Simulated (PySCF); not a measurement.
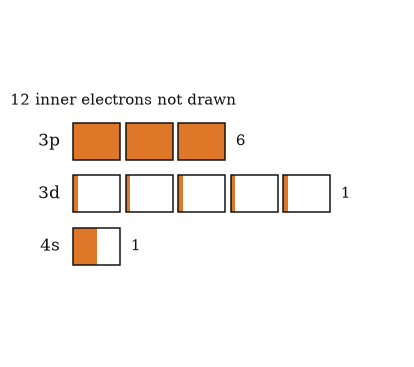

*The outer shells of the nominal configuration: a box for each of the 2l + 1 orbitals, shaded by the share of the shell that is filled, with the electron count at the right.*

# Atomic calculation, with input and output: Ti²⁺

Ti²⁺, configuration 1s2 2s2 2p6 3s2 3p6 3d1 4s1, multiplicity 1. Computed at this level: unrestricted r2SCANh, aug-cc-pVTZ-DK, spin-free X2C-1e, Gaussian nucleus (PySCF).

## The input
```python
from pyscf import gto, scf, dft, mp, cc
import basis_set_exchange as bse
mol = gto.M(atom="Ti 0 0 0", charge=2, spin=0, symmetry="D2h",
            basis=gto.basis.parse(bse.get_basis("aug-cc-pVTZ-DK", elements=["Ti"], fmt="nwchem")),
            nucmod="G")
mf = dft.UKS(mol, xc="HYB_MGGA_XC_R2SCANH").sfx2c1e()
mf.irrep_nelec = {'Ag': (3, 4), 'B1g': (1, 0), 'B1u': (2, 2), 'B2u': (2, 2), 'B3u': (2, 2)}
mf.kernel()
```

The script is an equivalent of what the driver set up; the driver started from orbitals of its own, so the log can be shorter than this script's would be, and it computed the properties (radii, ⟨L²⟩, response) afterwards. It held the occupations shell by shell, which the script's counts by irreducible representation don't always enforce.

Hardware: 1 CPU thread, shared host.

## Output (extracts)
```
damping factor = 0
level_shift factor = 0
DIIS = <class 'pyscf.scf.diis.CDIIS'>
diis_start_cycle = 1
diis_space = 10
diis_damp = 0
SCF conv_tol = 1e-09
SCF conv_tol_grad = None
number electrons alpha = 10  beta = 10
XC functionals = HYB_MGGA_XC_R2SCANH
    M. Bursch, H. Neugebauer, S. Ehlert, and S. Grimme.,  J. Chem. Phys. 156, 134105 (2022)
cycle= 1 E= -852.718943190091  delta_E= -0.00511  |g|= 0.0128  |ddm|= 1.97
cycle= 2 E= -852.718993958738  delta_E= -5.08e-05  |g|= 0.00259  |ddm|= 0.0728
cycle= 3 E= -852.718995456674  delta_E= -1.5e-06  |g|= 0.000839  |ddm|= 0.0604
cycle= 4 E= -852.718995572549  delta_E= -1.16e-07  |g|= 8.59e-05  |ddm|= 0.0118
cycle= 5 E= -852.718995575112  delta_E= -2.56e-09  |g|= 6.49e-06  |ddm|= 0.00171
cycle= 6 E= -852.718995575131  delta_E= -1.91e-11  |g|= 9.99e-07  |ddm|= 0.000114
converged SCF energy = -852.718995575131  <S^2> = 1.0010869  2S+1 = 2.2370399
```

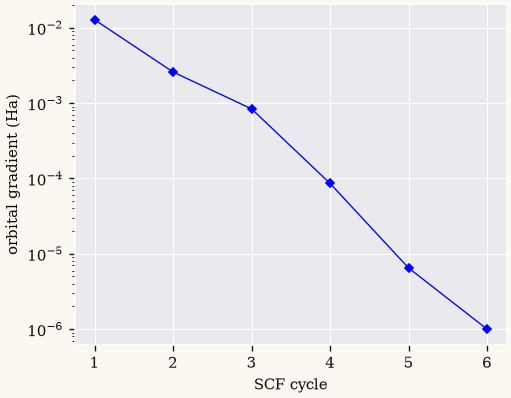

*Convergence: orbital gradient against the SCF cycle.*

The residual falls at every step. It goes from 0.013 to 1.0×10⁻⁶ in 6 steps.

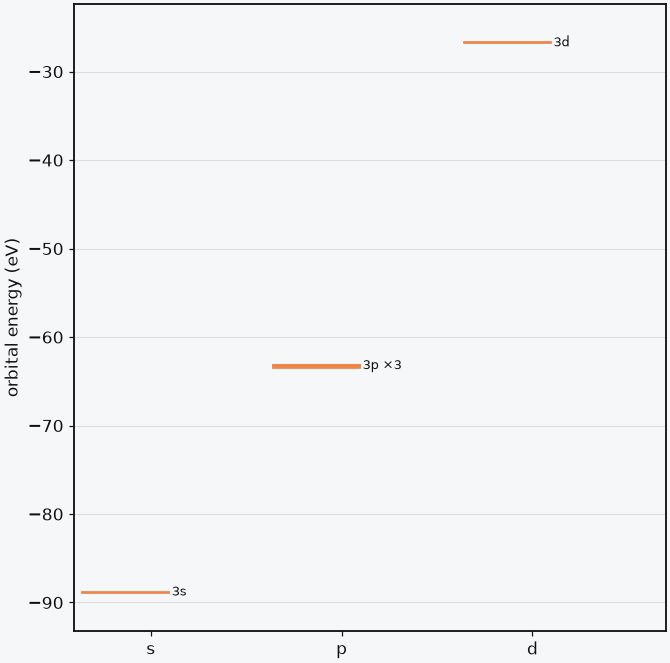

*Orbital energies of the mean field, from the top down to −88.8 eV, by angular momentum; ×n counts the orbitals under one label.*

The highest filled orbital is 4s at −19.8 eV, the lowest empty one d at −24.0 eV.

## Key numbers

- outcome: converged
- total energy: −852.718996 hartree
- ⟨S²⟩: 1.001
- ⟨L²⟩: 6.01
- SCF iterations: 6
- CPU time: 5.6 s (integrals apart)

## Remarks

The driver held the occupations shell by shell, and empty d levels lie below the filled 4s. The script shown fixes the counts by irreducible representation only, so by itself it can fall to another configuration. This is not the ground configuration of the species. ⟨S²⟩ is 1.00 where a pure state of this multiplicity has 0.00, so the determinant is spin-contaminated.
